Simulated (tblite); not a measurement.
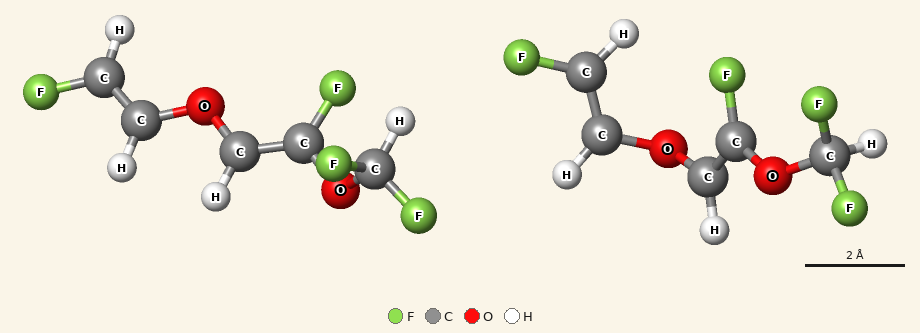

Two geometries of C5H4F4O2, drawn at one scale. One is the start of a relaxation, the other its converged end. Style: ball-and-stick. Shown at a tilt.

Level of theory: tblite 0.8.0, GFN2-xTB geometry optimisation, gas phase. 

> Which of the two is the end point?

The left one is the relaxed one. Over 127 geometry steps the energy falls by 83.7 kJ/mol. The largest move after the best rigid fit is that of an F atom, 1.55 Å. Largest moves by element: F 1.55 Å, H 1.37 Å, O 1.19 Å, C 0.77 Å. Some distances before and after: C–F 1.405 → 1.332 Å, C–F 1.402 → 1.354 Å, C–O 1.397 → 1.359 Å, C–O 1.378 → 1.351 Å. Among the angles between lasting bonds that change: C–O–C 128.3° → 116.3°, F–C–O 122.6° → 113.7°, F–C–H 122.0° → 113.7°. Groups turn about C–O by about 100°, C–O by about 85°, C–O by about 70°.

The GFN2-xTB geometry optimisation behind this (15 atoms in its input) took 0.89 s on one thread of Arm Neoverse V1, with a peak memory of 0.18 GiB. The host was shared with other jobs, which can slow a run.
